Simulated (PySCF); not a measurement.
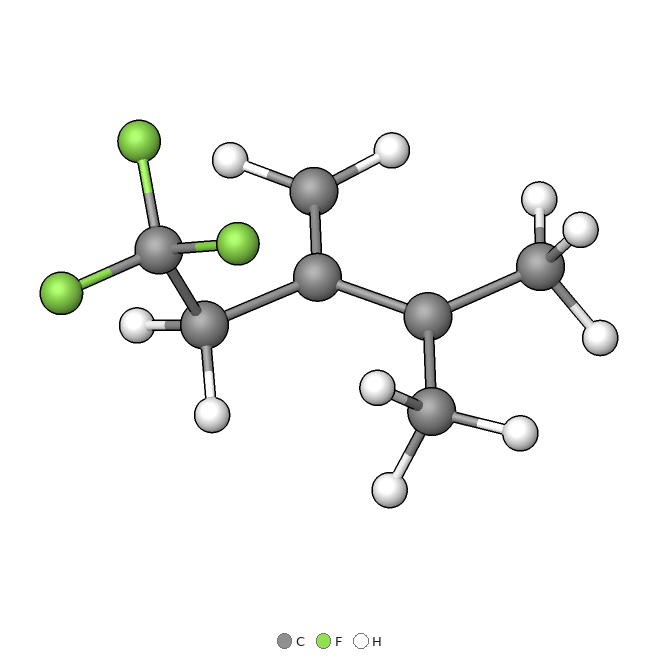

(Drawn from a calculation with PySCF.)

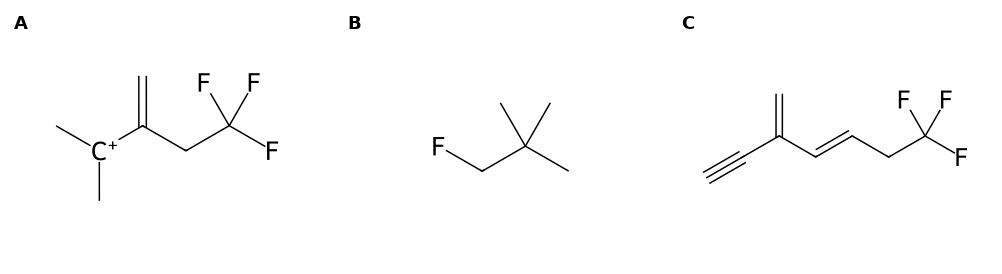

### Which structural formula matches the 3D model?

A, `C=C(CC(F)(F)F)[C+](C)C`.

Timing: 3 timed runs behind this (inputs of 17 to 20 atoms) took 58 s to 4.8 min of wall time each, on one thread of Arm Neoverse V1. The hosts were shared with other jobs, which can slow a run.
